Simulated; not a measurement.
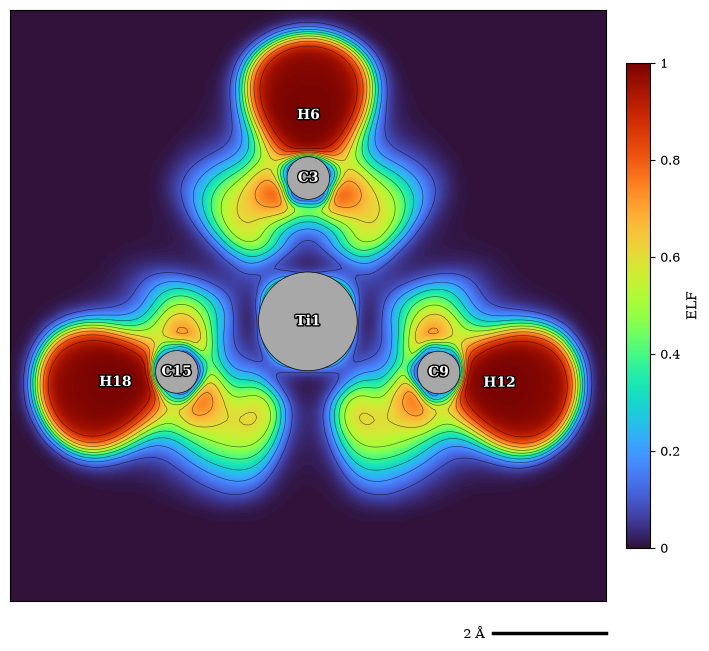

Figure. C3H9N6Ti (Ti(fmdH)3) (doublet). Electron localisation function on the plane of atoms C3, Ti1 and C15. Grey discs cover the atomic cores.

Geometry: r2SCAN-D4/def2-SVP.

Computed with an electronic-structure code, UKS PBE0-D4/def2-TZVP.

```yaml
atoms:
  - { symbol: Ti, position_ang: [-0.1609, -0.0012, -0.1609] }
  - { symbol: N, position_ang: [0.3376, -0.0380, 1.9082] }
  - { symbol: C, position_ang: [1.6322, 0.0045, 1.6328] }
  - { symbol: N, position_ang: [1.9081, 0.0434, 0.3382] }
  - { symbol: H, position_ang: [0.0752, -0.0885, 2.8857] }
  - { symbol: H, position_ang: [2.4165, 0.0081, 2.4174] }
  - { symbol: H, position_ang: [2.8853, 0.0989, 0.0760] }
  - { symbol: N, position_ang: [-2.1390, 0.6010, 0.0633] }
  - { symbol: C, position_ang: [-1.7577, 1.8754, 0.1600] }
  - { symbol: N, position_ang: [-0.5160, 2.1222, -0.2043] }
  - { symbol: H, position_ang: [-3.0794, 0.3829, 0.3741] }
  - { symbol: H, position_ang: [-2.4299, 2.6591, 0.5697] }
  - { symbol: H, position_ang: [-0.1700, 3.0509, 0.0157] }
  - { symbol: N, position_ang: [-0.1977, -2.1254, -0.5119] }
  - { symbol: C, position_ang: [0.1638, -1.8801, -1.7547] }
  - { symbol: N, position_ang: [0.0632, -0.6066, -2.1381] }
  - { symbol: H, position_ang: [0.0254, -3.0528, -0.1643] }
  - { symbol: H, position_ang: [0.5737, -2.6642, -2.4265] }
  - { symbol: H, position_ang: [0.3695, -0.3894, -3.0802] }
```

Interpret the plot.

Answer.
- The section cuts through Ti, C and H sites.
- C–Ti (2.48 Å): the ELF is about 0.05 at the midpoint.
- C–Ti (2.54 Å): the ELF is about 0.05 at the midpoint.
- C–H (1.11 Å): the ELF climbs to about 1 towards the hydrogen, as it does in any bond to H: an ordinary covalent bond to hydrogen.

Time and hardware: the PBE0-D4/def2-TZVP single point behind this (19 atoms in its input) took 1.8 min of wall time on 4 threads of Arm Neoverse V2. The command was `dft run in.yaml --threads 4 --pin off --events-out ev --progress --plain --max-ram 6963MiB`. The host was shared, so the time is rough. The program was a development build.
